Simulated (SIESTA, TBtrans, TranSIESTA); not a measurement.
# Transport through 11 atomic layers of CdS(001), S-terminated, between Ag(100) leads (relaxed at zero bias, lead layers held), part 3 of 4

Aim: how much does the transmission of 11 atomic layers of CdS(001), S-terminated, between Ag(100) leads (relaxed at zero bias, lead layers held) hang on the level of theory, and what does each level cost? The current runs along the third cell vector; the first and last atoms are layers of the leads.

SIESTA 5.4.2, TranSIESTA 5.4.2 and TBtrans 5.4.2; PBE, numerical atomic orbitals (DZP), PseudoDojo norm-conserving files converted to PSML; other levels are named step by step (the session's first sound run).

So far, conductance (G₀): step 5 (T(E) at 0 V) 0.00196. Also open channels of the lead: step 5 1.84.

## Step 6: The junction at zero bias, case periodic cell

This step: PBE, numerical atomic orbitals (DZP), PseudoDojo norm-conserving files converted to PSML; periodic run of the junction (SIESTA 5.4.2).

Changed here: periodic cell. A periodic run needs no contour and no self-energies in its cycle; at zero bias it agrees with the open one where the leads screen well.

The input, DEV.fdf:

```
SystemLabel DEV
NumberOfAtoms 37
NumberOfSpecies 3
%block ChemicalSpeciesLabel
  1 47 Ag
  2 16 S
  3 48 Cd
%endblock ChemicalSpeciesLabel
LatticeConstant 1.0 Ang
%block LatticeVectors
  4.150000 0.000000 0.000000
  0.000000 4.150000 0.000000
  0.000000 0.000000 42.976228
%endblock LatticeVectors
AtomicCoordinatesFormat Ang
%block AtomicCoordinatesAndAtomicSpecies
  0.000000 0.000000 1.037500 1
  2.075000 2.075000 1.037500 1
  2.075000 0.000000 3.112500 1
  0.000000 2.075000 3.112500 1
  0.000000 0.000000 5.187500 1
  2.075000 2.075000 5.187500 1
  2.075000 0.000000 7.262500 1
  0.000000 2.075000 7.262500 1
  -0.000000 -0.000000 9.308546 1
  2.075000 2.075000 9.306970 1
  2.075000 0.000000 11.267102 1
  -0.000000 2.075000 11.468814 1
  0.000000 -0.000000 13.062353 2
  2.075000 0.000000 14.577124 3
  2.075000 2.075000 16.032062 2
  0.000000 2.075000 17.502132 3
  0.000000 0.000000 18.971007 2
  2.075000 0.000000 20.450080 3
  2.075000 2.075000 21.928710 2
  0.000000 2.075000 23.398543 3
  -0.000000 -0.000000 24.870091 2
  2.075000 -0.000000 26.326026 3
  2.075000 2.075000 27.841799 2
  2.075000 -0.000000 29.639188 1
  0.000000 2.075000 29.438311 1
  -0.000000 -0.000000 31.605052 1
  2.075000 2.075000 31.604108 1
  2.075000 0.000000 33.671022 1
  -0.000000 2.075000 33.672633 1
  0.000000 0.000000 35.713728 1
  2.075000 2.075000 35.713728 1
  2.075000 0.000000 37.788728 1
  0.000000 2.075000 37.788728 1
  0.000000 0.000000 39.863728 1
  2.075000 2.075000 39.863728 1
  2.075000 0.000000 41.938728 1
  0.000000 2.075000 41.938728 1
%endblock AtomicCoordinatesAndAtomicSpecies
XC.Functional GGA
XC.Authors PBE
PAO.BasisSize DZP
PAO.EnergyShift 0.01 Ry
PAO.SplitNorm 0.15
Mesh.Cutoff 300 Ry
ElectronicTemperature 300 K
Spin non-polarized
MaxSCFIterations 200
SCF.MustConverge true
SCF.DM.Tolerance 0.0001
SCF.H.Tolerance 0.001 eV
SCF.Mixer.Method Pulay
SCF.Mixer.Weight 0.05
SCF.Mixer.History 10
WriteMullikenPop 1
%block kgrid.MonkhorstPack
  6 0 0 0.0
  0 6 0 0.0
  0 0 2 0.0
%endblock kgrid.MonkhorstPack
%block TS.Elecs
  Left
  Right
%endblock TS.Elecs
%block TS.Elec.Left
  HS ELEC.TSHS
  DM-init bulk
  chemical-potential Left
  semi-inf-direction -A3
  electrode-position 1
  bulk true
  Eta 0.0001 eV
  Out-of-core true
  tbt.Out-of-core false
%endblock TS.Elec.Left
%block TS.Elec.Right
  HS ELEC.TSHS
  DM-init bulk
  chemical-potential Right
  semi-inf-direction +A3
  electrode-position end -1
  bulk true
  Eta 0.0001 eV
  Out-of-core true
  tbt.Out-of-core false
%endblock TS.Elec.Right
%block TS.ChemPots
  Left
  Right
%endblock TS.ChemPots
%block TS.ChemPot.Left
  mu V/2
  contour.eq
    begin
      C-Left
      T-Left
    end
%endblock TS.ChemPot.Left
%block TS.Contour.C-Left
  part circle
  from -130.0 eV + V/2 to -10 kT + V/2
  points 40
  method g-legendre
%endblock TS.Contour.C-Left
%block TS.Contour.T-Left
  part tail
  from prev to inf
  points 10
  method g-fermi
%endblock TS.Contour.T-Left
%block TS.ChemPot.Right
  mu -V/2
  contour.eq
    begin
      C-Right
      T-Right
    end
%endblock TS.ChemPot.Right
%block TS.Contour.C-Right
  part circle
  from -130.0 eV - V/2 to -10 kT - V/2
  points 40
  method g-legendre
%endblock TS.Contour.C-Right
%block TS.Contour.T-Right
  part tail
  from prev to inf
  points 10
  method g-fermi
%endblock TS.Contour.T-Right
TS.Elecs.Neglect.Principal true
TS.Contours.Eq.Pole 2.5 eV
%block TS.Contours.nEq
  neq
%endblock TS.Contours.nEq
%block TS.Contour.nEq.neq
  part line
  from -|V|/2 - 5 kT to |V|/2 + 5 kT
  delta 0.02 eV
  method mid-rule
%endblock TS.Contour.nEq.neq
Diag.ParallelOverK true
SaveElectrostaticPotential true
DM.UseSaveDM true
SolutionMethod diagon
TS.HS.Save true
```

Launch:

```console
> OMP_NUM_THREADS=1 mpirun -n 4 siesta DEV.fdf > periodic.scf0.out
```

The program printed:

```text
[...]
initatomlists: Number of atoms, orbitals, and projectors:     37   667   666
siesta: k-grid: Number of k-points = 46
Attempting to read DM from file... Failed...
InitMesh: MESH = 48 x 48 x 450 = 1036800
[...]
iscf     Eharris(eV)        E_KS(eV)     FreeEng(eV)     dDmax    Ef(eV) dHmax(eV)
[...]
scf:   23  -135298.840564  -135298.840564  -135298.863125  0.000183 -2.504566  0.002207
   scf:   24  -135298.840565  -135298.840564  -135298.863126  0.000017 -2.504560  0.001744
   scf:   25  -135298.840567  -135298.840566  -135298.863126  0.000042 -2.504520  0.001032
   scf:   26  -135298.840567  -135298.840566  -135298.863127  0.000026 -2.504507  0.000853
[...]
SCF Convergence by DM+H criterion
max |DM_out - DM_in|         :     0.0000257946
max |H_out - H_in|      (eV) :     0.0008532913
SCF cycle converged after 26 iterations
siesta:         Total = -135298.840566
siesta:         Fermi =      -2.504507
Job completed
```

Run time: 7.9 min. Hardware: 4 MPI ranks of Arm Neoverse V1, shared host; peak memory 1.4 GiB.

Counted from each run's Fermi level, the end layer's on-site energies lie 0.021 eV from those of the bulk electrode, a small step on average.

## Step 7: Transmission at zero bias, case periodic cell

This step: PBE, numerical atomic orbitals (DZP), PseudoDojo norm-conserving files converted to PSML; Hamiltonian of the periodic cell between leads' self-energies (TBtrans 5.4.2).

The input, TBT.fdf:

```
TS.Voltage 0 eV
TBT.HS DEV.TSHS
%block TBT.k
  12 0 0 0.0
  0 12 0 0.0
  0 0 1 0.0
%endblock TBT.k
%block TBT.Contour.line
  from -0.62 eV to 0.62 eV
  delta 0.04 eV
  method mid-rule
%endblock TBT.Contour.line
TBT.T.Bulk true
TBT.DOS.Gf true
TBT.T.Eig 0
TBT.Elecs.Eta 0.0001 eV
%include DEV.fdf
```

Launch:

```console
> OMP_NUM_THREADS=1 mpirun -n 4 tbtrans TBT.fdf > periodic.tbt0.out
```

The program printed:

```text
[set-up: chosen lines alone; mixer, timer, moment and ruler lines and repeats of a warning are left out throughout]
                           *  WELCOME TO TBtrans  *
reinit: Reading from file TBT.fdf
reinit: System Label: DEV
tbt: Number of transport k-points = 74
tbt: Electronic temperature (reference)             =  300.0000 K
tbt: No applied bias
tbt:           >> Electrodes <<
tbt: >> Left
tbt:   Chemical shift                               =    0.000000 eV
tbt:   Electronic temperature                       =  300.000000 K
[...]
tbt:   Electronic temperature                       =  300.000000 K
tbt:   Electrode self-energy imaginary Eta          =  0.1000E-03 eV
ts:              >> TBtrans contour <<
 Left principal cell is perfect!
 Right principal cell is perfect!
Region (21): [A]-device
  [ 9 -- 29 ]
  [ 1 -- 8 ]
  [ 9 -- 14 ]
  [ 30 -- 37 ]
  [ 23 -- 29 ]
Region (5): [TRI] device region
tbt: [memory] sum of electrode and sparse: 11.708 MB
tbt: Estimated file size of DEV.TBT.nc: 5.872 MB
[...]
Currents (ensure entire Fermi function window):
Left -> Right, V [V] / I [A]:  0.00000     V /  0.00000     A
Left -> Right, V [V] / P [W]:  0.00000     V /  0.00000     W
```

Wall time 3.9 min (4 MPI ranks); peak memory 0.23 GiB.

One spin. Table of transmission by energy, zero at the Fermi level:

| energy (eV) | transmission |
| --- | --- |
| -0.600 | 0.00106 |
| -0.520 | 9.8e-4 |
| -0.400 | 9.5e-4 |
| -0.320 | 9.6e-4 |
| -0.240 | 0.00102 |
| -0.120 | 0.00118 |
| -0.040 | 0.00136 |
| 0.000 | 0.00149 |
| 0.040 | 0.00165 |
| 0.120 | 0.00208 |
| 0.240 | 0.00324 |
| 0.320 | 0.00462 |
| 0.400 | 0.00684 |
| 0.520 | 0.0124 |
| 0.600 | 0.0182 |

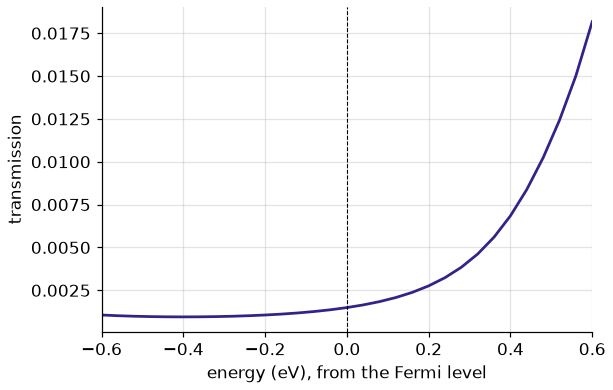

Transmission, plotted against energy.

The conductance is 0.00151 G0, 23 % under that of the case PBE, DZP. The thermopower is negative, since T(E) rises through the Fermi level. A single transverse k-point gives 58 % of T at the Fermi level, so the value hangs on the mesh. Per area that is a resistance of 1.47 Ω µm².

## Step 8: Self-consistent junction, 0 V, case basis SZP, periodic cell

This step: PBE, numerical atomic orbitals (SZP), PseudoDojo norm-conserving files converted to PSML; periodic run of the junction (SIESTA 5.4.2).

Changed here: basis SZP, periodic cell. A smaller basis is cheaper as a rule and a larger one more complete; the conductance shows what that is worth. The electrode was run again at this level first.

DEV.fdf: that of step 6 with these lines changed.

```diff
@@ -56,3 +56,3 @@
 XC.Authors PBE
-PAO.BasisSize DZP
+PAO.BasisSize SZP
 PAO.EnergyShift 0.01 Ry
```

Launch:

```console
> OMP_NUM_THREADS=1 mpirun -n 4 siesta DEV.fdf > szp.scf0.out
```

The program printed:

```text
[...]
initatomlists: Number of atoms, orbitals, and projectors:     37   457   666
siesta: k-grid: Number of k-points = 46
Attempting to read DM from file... Failed...
InitMesh: MESH = 48 x 48 x 450 = 1036800
[...]
iscf     Eharris(eV)        E_KS(eV)     FreeEng(eV)     dDmax    Ef(eV) dHmax(eV)
[...]
scf:   25  -135290.681525  -135290.681523  -135290.701286  0.000304 -2.484958  0.003412
   scf:   26  -135290.681517  -135290.681520  -135290.701287  0.000016 -2.485059  0.002925
   scf:   27  -135290.681498  -135290.681509  -135290.701288  0.000049 -2.485539  0.001408
   scf:   28  -135290.681498  -135290.681503  -135290.701288  0.000018 -2.485694  0.000822
[...]
SCF Convergence by DM+H criterion
max |DM_out - DM_in|         :     0.0000179213
max |H_out - H_in|      (eV) :     0.0008223771
SCF cycle converged after 28 iterations
siesta:         Total = -135290.681503
siesta:         Fermi =      -2.485694
Job completed
```

Wall time 2.9 min (4 MPI ranks); peak memory 1.2 GiB.

Counted from each run's Fermi level, the end layer's on-site energies lie 0.015 eV from those of the bulk electrode, a small step on average.

## Step 9: Transmission at zero bias, case basis SZP, periodic cell

This step: PBE, numerical atomic orbitals (SZP), PseudoDojo norm-conserving files converted to PSML; Hamiltonian of the periodic cell between leads' self-energies (TBtrans 5.4.2).

TBT.fdf is that of step 7.

Launch:

```console
> OMP_NUM_THREADS=1 mpirun -n 4 tbtrans TBT.fdf > szp.tbt0.out
```

The program printed:

```text
[set-up: chosen lines alone; mixer, timer, moment and ruler lines and repeats of a warning are left out throughout]
                           *  WELCOME TO TBtrans  *
reinit: Reading from file TBT.fdf
reinit: System Label: DEV
tbt: Number of transport k-points = 74
tbt: Electronic temperature (reference)             =  300.0000 K
tbt: No applied bias
tbt:           >> Electrodes <<
tbt: >> Left
tbt:   Chemical shift                               =    0.000000 eV
tbt:   Electronic temperature                       =  300.000000 K
[...]
tbt:   Electronic temperature                       =  300.000000 K
tbt:   Electrode self-energy imaginary Eta          =  0.1000E-03 eV
ts:              >> TBtrans contour <<
 Left principal cell is perfect!
 Right principal cell is perfect!
Region (21): [A]-device
  [ 9 -- 29 ]
  [ 1 -- 8 ]
  [ 9 -- 14 ]
  [ 30 -- 37 ]
  [ 23 -- 29 ]
Region (5): [TRI] device region
tbt: [memory] sum of electrode and sparse: 7.138 MB
tbt: Estimated file size of DEV.TBT.nc: 4.034 MB
[...]
Currents (ensure entire Fermi function window):
Left -> Right, V [V] / I [A]:  0.00000     V /  0.00000     A
Left -> Right, V [V] / P [W]:  0.00000     V /  0.00000     W
```

Elapsed: 80 s, on 4 MPI ranks; peak memory 0.2 GiB.

One spin. Table of transmission by energy, zero at the Fermi level:

| energy (eV) | transmission |
| --- | --- |
| -0.600 | 6.3e-4 |
| -0.480 | 5.6e-4 |
| -0.320 | 5.2e-4 |
| -0.200 | 5.3e-4 |
| -0.080 | 5.8e-4 |
| 0.000 | 6.4e-4 |
| 0.080 | 7.3e-4 |
| 0.200 | 9.5e-4 |
| 0.320 | 0.00135 |
| 0.480 | 0.00255 |
| 0.600 | 0.00468 |

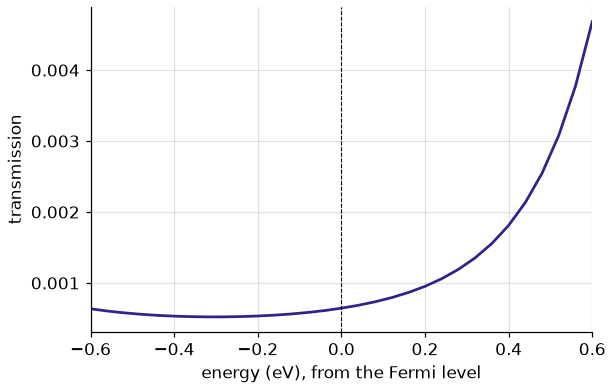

Transmission, plotted against energy.

The conductance is 6.5e-4 G0, 0.33 times that of the case PBE, DZP. The thermopower is negative, since T(E) rises through the Fermi level. A single transverse k-point gives 54 % of T at the Fermi level, so the value hangs on the mesh. Per area that is a resistance of 3.43 Ω µm².

## Step 10: Self-consistent junction, 0 V, case functional LDA, periodic cell

This step: LDA, numerical atomic orbitals (DZP), PseudoDojo norm-conserving files converted to PSML; periodic run of the junction (SIESTA 5.4.2).

Changed here: functional LDA, periodic cell. The functional moves the levels of the channel against the Fermi level. The electrode was run again at this level first.

DEV.fdf: that of step 8 with these lines changed.

```diff
@@ -54,5 +54,5 @@
 %endblock AtomicCoordinatesAndAtomicSpecies
-XC.Functional GGA
-XC.Authors PBE
-PAO.BasisSize SZP
+XC.Functional LDA
+XC.Authors PW92
+PAO.BasisSize DZP
 PAO.EnergyShift 0.01 Ry
```

Launch:

```console
> OMP_NUM_THREADS=1 mpirun -n 4 siesta DEV.fdf > lda.scf0.out
```

The program printed:

```text
[...]
initatomlists: Number of atoms, orbitals, and projectors:     37   667   666
siesta: k-grid: Number of k-points = 46
Attempting to read DM from file... Failed...
InitMesh: MESH = 48 x 48 x 450 = 1036800
[...]
iscf     Eharris(eV)        E_KS(eV)     FreeEng(eV)     dDmax    Ef(eV) dHmax(eV)
[...]
scf:   23  -135270.350428  -135270.350428  -135270.373009  0.000028 -2.908463  0.002114
   scf:   24  -135270.350428  -135270.350428  -135270.373010  0.000017 -2.908455  0.001574
   scf:   25  -135270.350429  -135270.350429  -135270.373010  0.000022 -2.908520  0.001037
   scf:   26  -135270.350430  -135270.350429  -135270.373010  0.000032 -2.908515  0.000610
[...]
SCF Convergence by DM+H criterion
max |DM_out - DM_in|         :     0.0000322207
max |H_out - H_in|      (eV) :     0.0006095474
SCF cycle converged after 26 iterations
siesta:         Total = -135270.350429
siesta:         Fermi =      -2.908515
Job completed
```

The job ended after 6.8 min (4 MPI ranks; peak memory 1.4 GiB).

Counted from each run's Fermi level, the end layer's on-site energies lie 0.022 eV from those of the bulk electrode, a small step on average.

## Step 11: Transmission at zero bias, case functional LDA, periodic cell

This step: LDA, numerical atomic orbitals (DZP), PseudoDojo norm-conserving files converted to PSML; Hamiltonian of the periodic cell between leads' self-energies (TBtrans 5.4.2).

TBT.fdf is that of step 9.

Launch:

```console
> OMP_NUM_THREADS=1 mpirun -n 4 tbtrans TBT.fdf > lda.tbt0.out
```

The program printed:

```text
[set-up: chosen lines alone; mixer, timer, moment and ruler lines and repeats of a warning are left out throughout]
                           *  WELCOME TO TBtrans  *
reinit: Reading from file TBT.fdf
reinit: System Label: DEV
tbt: Number of transport k-points = 74
tbt: Electronic temperature (reference)             =  300.0000 K
tbt: No applied bias
tbt:           >> Electrodes <<
tbt: >> Left
tbt:   Chemical shift                               =    0.000000 eV
tbt:   Electronic temperature                       =  300.000000 K
[...]
tbt:   Electronic temperature                       =  300.000000 K
tbt:   Electrode self-energy imaginary Eta          =  0.1000E-03 eV
ts:              >> TBtrans contour <<
 Left principal cell is perfect!
 Right principal cell is perfect!
Region (21): [A]-device
  [ 9 -- 29 ]
  [ 1 -- 8 ]
  [ 9 -- 14 ]
  [ 30 -- 37 ]
  [ 23 -- 29 ]
Region (5): [TRI] device region
tbt: [memory] sum of electrode and sparse: 11.226 MB
tbt: Estimated file size of DEV.TBT.nc: 5.872 MB
[...]
Currents (ensure entire Fermi function window):
Left -> Right, V [V] / I [A]:  0.00000     V /  0.00000     A
Left -> Right, V [V] / P [W]:  0.00000     V /  0.00000     W
```

Wall time 3.9 min (4 MPI ranks); peak memory 0.22 GiB.

One spin. The transmission by energy, zero at the Fermi level:

| energy (eV) | transmission |
| --- | --- |
| -0.600 | 0.00202 |
| -0.520 | 0.00186 |
| -0.440 | 0.00177 |
| -0.400 | 0.00176 |
| -0.320 | 0.00179 |
| -0.240 | 0.00189 |
| -0.160 | 0.00207 |
| -0.120 | 0.00221 |
| -0.040 | 0.00259 |
| 0.000 | 0.00284 |
| 0.040 | 0.00316 |
| 0.120 | 0.00405 |
| 0.160 | 0.00466 |
| 0.240 | 0.00636 |
| 0.320 | 0.00890 |
| 0.400 | 0.0125 |
| 0.440 | 0.0149 |
| 0.520 | 0.0212 |
| 0.600 | 0.0305 |

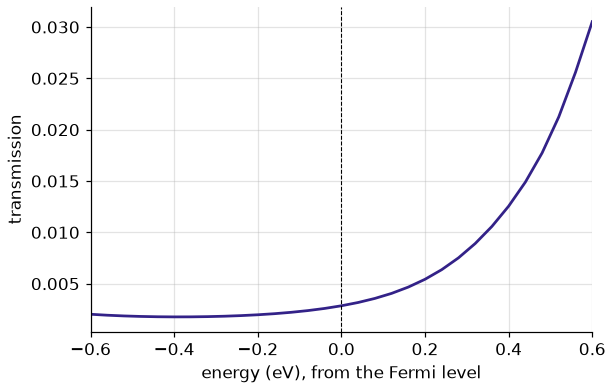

Transmission against energy.

The conductance is 0.00289 G0, 48 % over that of the case PBE, DZP. The thermopower is negative, since T(E) rises through the Fermi level. A single transverse k-point gives 59 % of T at the Fermi level, so the value hangs on the mesh. Per area that is a resistance of 0.769 Ω µm².

## Step 12: The junction at zero bias

This step: PBE, numerical atomic orbitals (DZP), PseudoDojo norm-conserving files converted to PSML; periodic run of the junction (SIESTA 5.4.2).

 The transverse mesh named in this case acts in the transmission step alone.

DEV.fdf: that of step 10 with these lines changed.

```diff
@@ -54,4 +54,4 @@
 %endblock AtomicCoordinatesAndAtomicSpecies
-XC.Functional LDA
-XC.Authors PW92
+XC.Functional GGA
+XC.Authors PBE
 PAO.BasisSize DZP
```

Launch:

```console
> OMP_NUM_THREADS=1 mpirun -n 4 siesta DEV.fdf > dense.scf0.out
```

The program printed:

```text
[...]
initatomlists: Number of atoms, orbitals, and projectors:     37   667   666
siesta: k-grid: Number of k-points = 46
Attempting to read DM from file... Failed...
InitMesh: MESH = 48 x 48 x 450 = 1036800
[...]
iscf     Eharris(eV)        E_KS(eV)     FreeEng(eV)     dDmax    Ef(eV) dHmax(eV)
[...]
scf:   23  -135298.840564  -135298.840564  -135298.863125  0.000183 -2.504566  0.002207
   scf:   24  -135298.840565  -135298.840564  -135298.863126  0.000017 -2.504560  0.001744
   scf:   25  -135298.840567  -135298.840566  -135298.863126  0.000042 -2.504520  0.001032
   scf:   26  -135298.840567  -135298.840566  -135298.863127  0.000026 -2.504507  0.000853
[...]
SCF Convergence by DM+H criterion
max |DM_out - DM_in|         :     0.0000257946
max |H_out - H_in|      (eV) :     0.0008532913
SCF cycle converged after 26 iterations
siesta:         Total = -135298.840566
siesta:         Fermi =      -2.504507
Job completed
```

Wall time 7.1 min (4 MPI ranks); peak memory 1.4 GiB.

Counted from each run's Fermi level, the end layer's on-site energies lie 0.021 eV from those of the bulk electrode, a small step on average.

(Part 3 of 4 ends here.)

[Logs are printed without paths, hosts, clocks, repeated set-up lines and the standing remarks that a program may print on its own settings, such as how far it seeks lower states.]

[Hosts, paths, dates, database ids (printed as entryN), source tags and the programs' standing remarks are cut or masked in the printed files.]

[The hand estimate by Mott's formula is printed only where it lies within 25 % of the full integral.]
